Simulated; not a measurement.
A small benchmark: atomisation enthalpy at 298 K

10 molecules holding an element from Na to Cl; the atomisation enthalpy at 298 K in kJ/mol, computed less measured. Shapes, held fixed at every level: PBE0-D4/def2-TZVP. Flexible molecules stand in one conformer, not always the lowest. Thermal terms are harmonic and unscaled (PBE0-D4/def2-TZVP); the spin-orbit lowering of the free atoms is taken from their spectra. Programs: an electronic-structure code. Measured values: Active Thermochemical Tables, CRC Handbook of Chemistry and Physics, NIST-JANAF tables.

Levels: A = PBE-D4/def2-TZVPP; B = r2SCAN0-D4/def2-TZVPP; C = CCSD(T)/def2-SVP.

```
                          molecule  from tabulated heats     A    B     C
                   HCl (SMILES Cl)                   431    -4  -12   -37
              SO2 (sulfur dioxide)                  1072   +81  -92  -249
      PF3 (phosphorus trifluoride)                  1513   +43  -85  -237
        SO2F2 (SMILES O=S(=O)(F)F)                  1693  +122  -91  -410
                        B(BCl2)Cl2                  2115   +98   +6  -110
C2HCl5 (SMILES ClC(Cl)C(Cl)(Cl)Cl)                  2400  +148  -37  -198
             C3H6S (SMILES C1CSC1)                  3675   +90  -34  -192
       C3H8S2 (1,3-propanedithiol)                  4478   +90  -38  -241
       C4H8S (tetrahydrothiophene)                  4923  +109  -37  -233
Si(CH3)3Cl (chlorotrimethylsilane)                  5037   +41  -27  -275
```

(1) Sum up the errors.

Answers

(1) 
| level | kind | mean error | mean absolute error | worst case |
| --- | --- | --- | --- | --- |
| PBE-D4/def2-TZVPP | GGA | +81.8 | 82.6 | C2HCl5 |
| r2SCAN0-D4/def2-TZVPP | global hybrid | -44.7 | 45.9 | SO2 |
| CCSD(T)/def2-SVP | coupled cluster or CI | -218.2 | 218.2 | SO2F2 |

On this set r2SCAN0-D4/def2-TZVPP has the smallest mean absolute error and CCSD(T)/def2-SVP the largest. PBE-D4/def2-TZVPP is too high in 9 of 10; r2SCAN0-D4/def2-TZVPP is too low in 9 of 10; CCSD(T)/def2-SVP is too low in 10 of 10. The heats of PF3, Si(CH3)3Cl come from older tables and can be uncertain by 10 kJ/mol or more. The tabulated values of SO2F2, B(BCl2)Cl2, C2HCl5 are in doubt (older tables, estimates, or at odds with other calculations) and kept here. Over the 7 molecules whose values aren't doubted the mean absolute errors are A 65.4; B 46.4; C 209.1. Correlated wave functions converge slowly with the basis. The set is small.

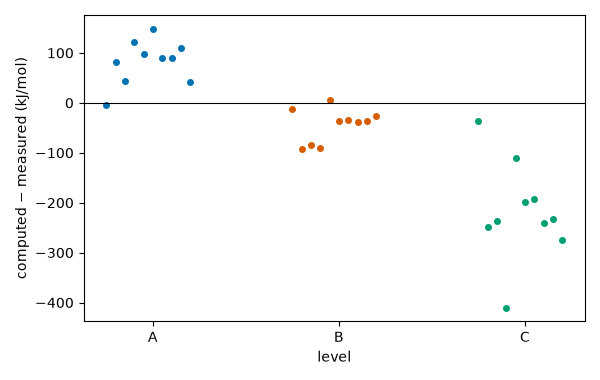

Errors of each level, one point a molecule.

Wall times with 2 to 14 atoms in the input: CCSD(T)/def2-SVP single point (10 runs), 0.1 to 9.5 s each on 2 to 4 threads, plus one NVIDIA H100 GPU for one of the runs; PBE-D4/def2-TZVPP single point (10 runs), 0.25 to 7.5 s each on 2 to 4 threads, plus one NVIDIA H100 GPU for one of the runs; r2SCAN0-D4/def2-TZVPP single point (10 runs), 0.55 to 8 s each on 2 to 4 threads, plus one NVIDIA H100 GPU for one of the runs; PBE0-D4/def2-TZVP vibrational analysis (10 runs), 1.5 s to 4.7 min each on 2 to 4 threads, plus one NVIDIA H100 GPU for one of the runs. They ran on 2 to 4 threads of various AMD EPYC, Arm Neoverse and Intel Xeon processors (where recorded), plus one NVIDIA H100 GPU for 4 of the runs. Each time covers all that its run computed. Some hosts and some GPUs were shared, so the times are rough. The program was a development build.
